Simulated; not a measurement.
# CH₂BLiZn: what the fields show

The calculation's input:

```
crystal:
  periodic: [false, false, false]
  atoms:
    - symbol: C
      position_ang: [-1.063398, -1.772950, -2.223174]
    - symbol: B
      position_ang: [-0.014065, -2.391953, -1.694845]
    - symbol: Li
      position_ang: [-2.009276, -3.550161, -2.107041]
    - symbol: Zn
      position_ang: [-2.971479, -2.039973, 0.013331]
    - symbol: H
      position_ang: [-1.735687, -1.093921, -2.712049]
    - symbol: H
      position_ang: [0.820946, -3.038882, -1.170368]
basis:
  gaussian:
    orbitals: def2-TZVPD
output:
  forces: true
  orbitals: {seedname: orbitals}
hamiltonian:
  xc: {name: PBE0}
```

Launched as:

```sh
dft run input.yaml --threads 2 --pin off --max-ram 4350MiB --events-out events.jsonl --progress --plain --runs-dir runs
```

Geometry: PBE0-D4/def2-TZVP.

Level of theory: isolated molecule in a Gaussian basis; Kohn-Sham density functional theory, functional PBE0.

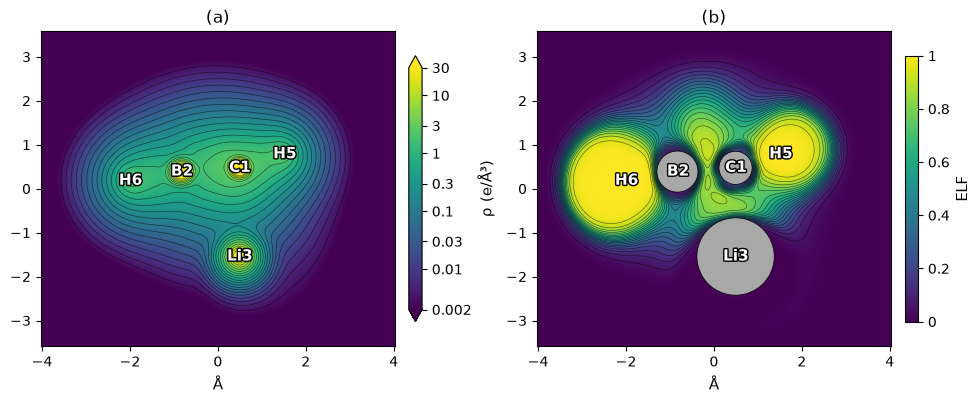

Figure 1. (a) electron density; (b) ELF on the plane of atoms Li3, C1 and H5. Grey discs cover the atomic cores in the ELF map.

> What do the fields say about this system?

The plane passes through C, B, Li and H nuclei.
C–B (1.33 Å): ρ at the midpoint is about 1.9 e/Å³; the ELF peaks at about 0.85 between the atoms; a covalent bond.
C–Li (2.02 Å): ρ is about 0.39 e/Å³ halfway; the ELF peaks at about 0.85 in the valence shell of C, 0.9 Å from its nucleus, and is about 0.75 at the midpoint.
Li–B (2.34 Å): ρ at the midpoint is about 0.32 e/Å³; the ELF peaks at about 0.80 in the valence shell of B, 1.1 Å from its nucleus, and is about 0.80 at the midpoint.
C–H (1.07 Å): ρ at the midpoint is about 2 e/Å³; the ELF climbs to about 1 towards the hydrogen, as it does in any bond to H (an ordinary covalent bond to hydrogen).
B–H (1.18 Å): ρ is about 1.2 e/Å³ halfway; the ELF climbs to about 1 towards the hydrogen (an ordinary covalent bond to hydrogen).

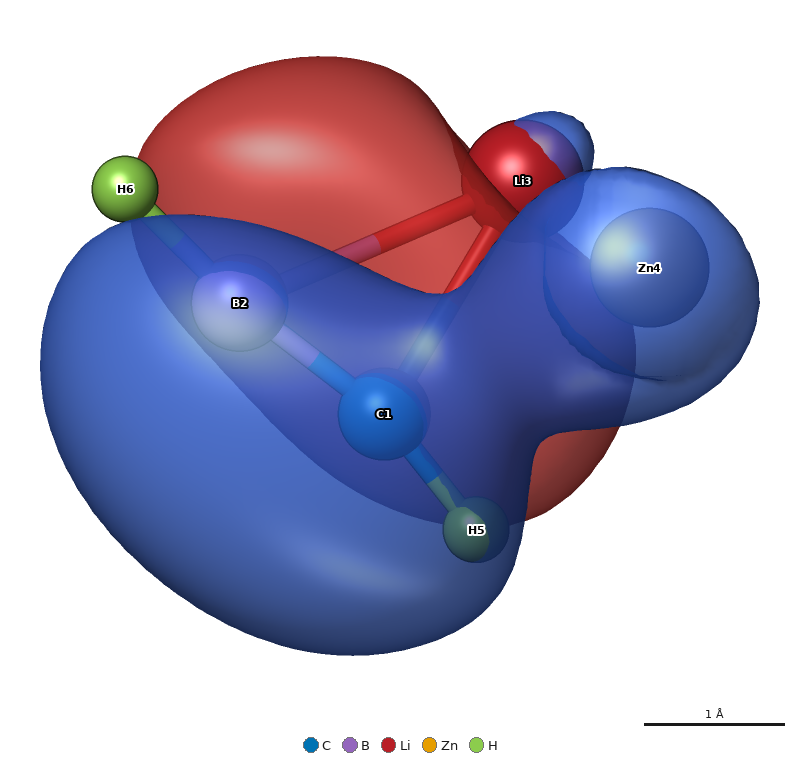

Figure 2. The HOMO−1 at ±0.06 Å⁻³ᐟ² (blue and red are the two phases), seen at a tilt.

> Describe this orbital and give its energy.

It lies mainly on C1 (about 50 %), B2 (about 30 %), Li3 (about 10 %) and Zn4 (about 5 %). Its energy is −6.36 eV.

Run time: the run behind this (6 atoms in its input) took 4.2 s of wall time on 2 threads of Arm Neoverse V1. The host was shared, so the time is rough. The program was a development build.
